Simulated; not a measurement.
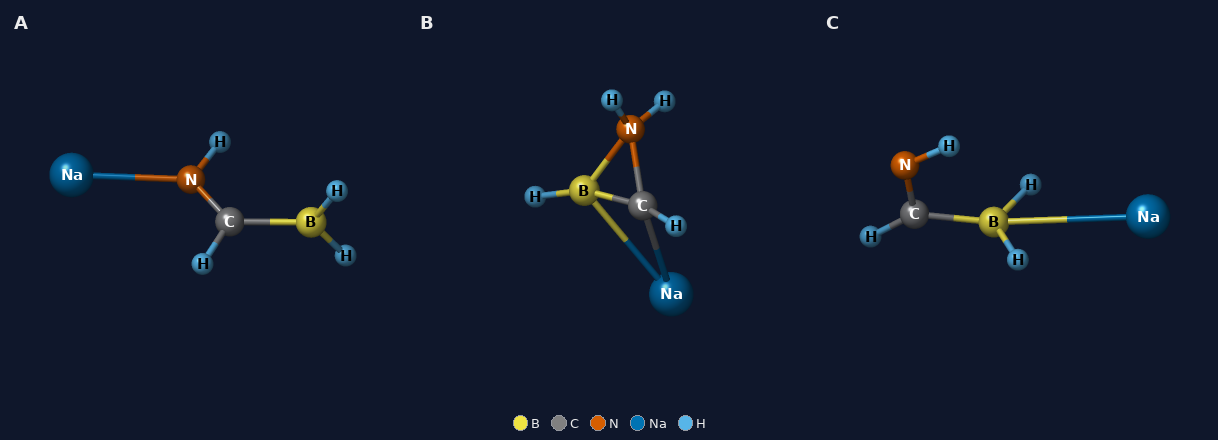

3 stationary structures of one formula. Charge +1, singlet. Geometries: PBE0-D4/def2-TZVP. Electronic energies: RHF-CCSD(T) (frozen core)/def2-TZVPP, without zero-point energy. No frequency run is at hand to confirm each as a minimum. Each is one conformer, not always the lowest.

Which structure is the most stable?

A is lowest (Cs); B lies 59.9 kJ/mol above it (C1), C lies 101.1 kJ/mol above it (Cs).

Timing: 3 timed runs behind this (CCSD(T)/def2-TZVPP; inputs of 8 atoms) took 62 to 70 s of wall time each, on 2 threads of Arm Neoverse V1. The hosts were shared, so the times are rough. The program was a development build.
